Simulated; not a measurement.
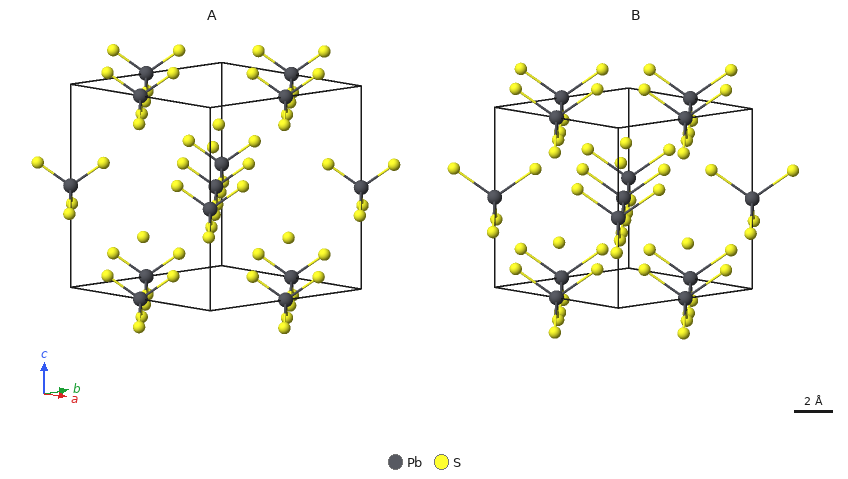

Two geometries of solid PbS5 (a generated structure, set up in F-43m) (coarse preliminary run), drawn at one scale. One is the start of a relaxation, the other its converged end. Style: ball-and-stick. Shown: the conventional cell (4 times the calculation's cell), from a free direction. Lengths and directions refer to the drawn axes.

Theory: DFT PBE, scalar-relativistic, plane waves, PAW. Settings: plane-wave cutoff 420 eV; k-point mesh 4 × 4 × 4; occupations gaussian; smearing width 0.1 eV; no spin polarisation; cell and atoms relaxed; force threshold 0.04 eV/Å; at most 70 steps.

### Which geometry has the lower energy?

Structure B is the relaxed one. The largest moves relative to the cell, 0.75 Å, are those of S atoms. Pb stays in place. The volume changes by −30.3 %, with a = b = c 10.878 → 9.644 Å (−11.4 %). Among the contacts that change: S–S 4.206 → 2.499 Å, Pb–S 2.135 → 2.645 Å. The space group stays F-43m (No. 216). Over 7 accepted moves (9 points after the start) the energy falls by 7.006 eV per cell of the calculation. Largest force component: 4.3 eV/Å at the start, 0.0065 eV/Å at the end. Pressure: 9.16 GPa at the start and 0.00 GPa at the end. The line search rejected the trial step at point 5 of the run, counted from 0. The SCF was repeated once at an unchanged geometry on a basis and grid sized afresh for the cell, which shifted the energy by 1.7 meV per cell of the calculation at most.

Limits of the set-up: without a dispersion correction the spacing of layers or molecules that only dispersion holds together is unreliable.

Cost: the PBE cell relaxation behind this (6 atoms in its input) took 57 s (wall time) on one thread of AMD EPYC 7B13 (Zen 3), with a peak memory of 0.54 GiB. The command was `dft run input.yaml --threads 1 --pin off --max-ram 2560MiB --backend cpu --events-out ev --progress --plain --runs-dir out`. The host was shared, so the time is rough. The program was a development build.
